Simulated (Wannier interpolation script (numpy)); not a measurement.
# Spin Hall conductance of a honeycomb GaBi sheet capped with H on both sides

Honeycomb GaBi sheet capped with H on both sides, a = 4.586 Å in the plane, relaxed without spin–orbit coupling. The run is a PBE calculation with spin–orbit coupling in the unnamed code; Wannier functions (4 × 4 × 1 k-points) carry it to the 132 × 132 × 1 points of the sum, with Fermi occupations at 300 K. The spin points along the normal z, the current along x and the field along y; exchanging x and y turns the sign.

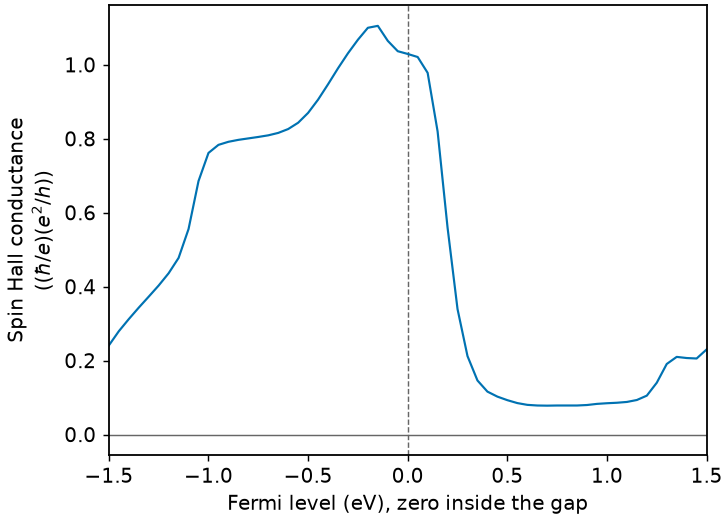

With the Fermi level in the gap the spin Hall conductance is 1.03 (ħ/e)(e²/h). The Z₂ index of the filled bands is 1, so at this level of theory the sheet is a quantum spin Hall insulator. If the spin along the normal were conserved, the plateau would lie at exactly 1 in size; spin–orbit mixing and small errors of the model move it. Functionals of this kind can err on the order of bands near so small a gap, so a hybrid functional may find an ordinary insulator. The curve lies farthest from zero at −0.15 eV, with 1.11 (ħ/e)(e²/h). Shifting the Fermi level leaves the bands as they are, which real doping does only roughly. What impurities add to the effect isn't part of this sum. Whether such a sheet can be made isn't tested here.

Cost of the run (Wannier interpolation script, sums over meshes up to 132×132×1, PBE, spin-orbit, GaBiH2, 4 atoms, k-mesh 4×4×1, cutoff 870 eV): 2.7 s of wall time on 4 threads of Arm Neoverse V2, shared host. The earlier runs whose files it reads are not counted.
